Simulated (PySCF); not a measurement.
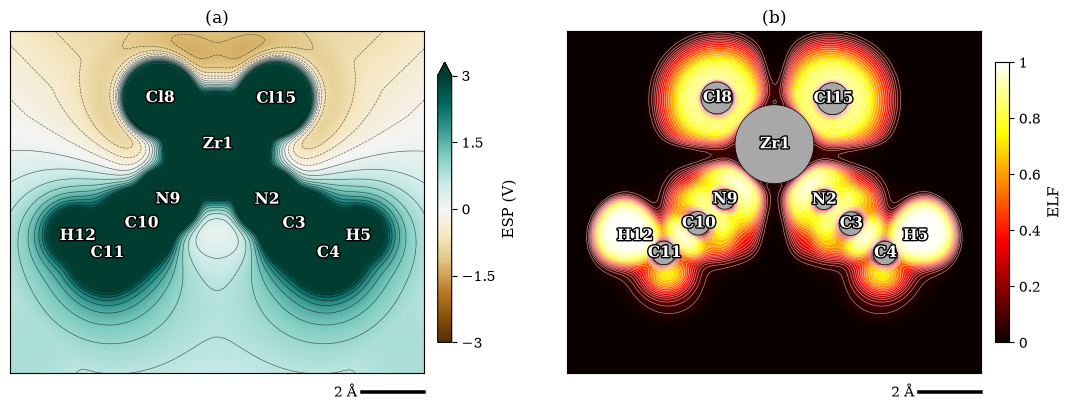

Figure. C4H6Cl4N2Zr (cis-Zr(NCMe)2Cl4). (a) molecular electrostatic potential; (b) electron localisation function on the plane of atoms Cl8, Zr1 and N9. Grey discs cover the atomic cores in the ELF map.

Geometry: PBE0-D3(BJ)/def2-SVP; core potentials replace the inner electrons of Zr.

All numbers below come from PBE0/def2-SVPD, SCF density, gas phase, scalar-relativistic core potentials on the heavy atoms in PySCF 2.14.0.

```xyz
17

Zr   -1.4825    0.1932   -1.5062
N    -1.3760    0.0059    0.8597
C    -1.4556   -0.0628    2.0064
C    -1.5826   -0.1382    3.4444
H    -2.6479   -0.1411    3.7165
H    -1.0903    0.7285    3.9078
H    -1.1131   -1.0607    3.8143
Cl   -1.1979    0.3632   -3.8435
N     0.8805    0.0100   -1.3702
C     2.0295   -0.0469   -1.4206
C     3.4711   -0.1064   -1.5087
H     3.7725   -0.0988   -2.5661
H     3.8379   -1.0282   -1.0354
H     3.9115    0.7617   -0.9980
Cl   -3.8222    0.3618   -1.2376
Cl   -0.8984    2.4532   -0.9155
Cl   -1.2649   -2.1948   -1.2871
```

### Describe what can be read from this map.

- Atoms in the plane: Zr, N, C, H and Cl.
- C–N (1.15 Å): the ELF peaks at about 0.85 between the atoms: a short, multiple covalent bond.
- C–C (1.45 Å): the ELF peaks at about 0.95 between the atoms: localised, covalent bonding.
- Zr–Cl (2.36 Å): the ELF peaks at about 0.85 in the valence shell of Cl, 0.8 Å from its nucleus, and is about 0.35 at the midpoint.
- Zr–N (2.37 Å): the ELF peaks at about 0.95 in the valence shell of N, 0.6 Å from its nucleus, and drops to about 0.15 between the two atoms.
- C–H (1.10 Å): the ELF climbs to about 1 towards the hydrogen, as it does in any bond to H; an ordinary covalent bond to hydrogen.
- Outside the dense part of the molecule the potential is most negative (−1.4 V) near Cl8 and Cl15.

Cost: the TDDFT PBE0/def2-SVPD run behind this (17 atoms in its input) took 6.8 min of wall time on one thread of Intel Xeon at 2.5 GHz, with a peak memory of 1.6 GiB. The host was shared with other jobs.
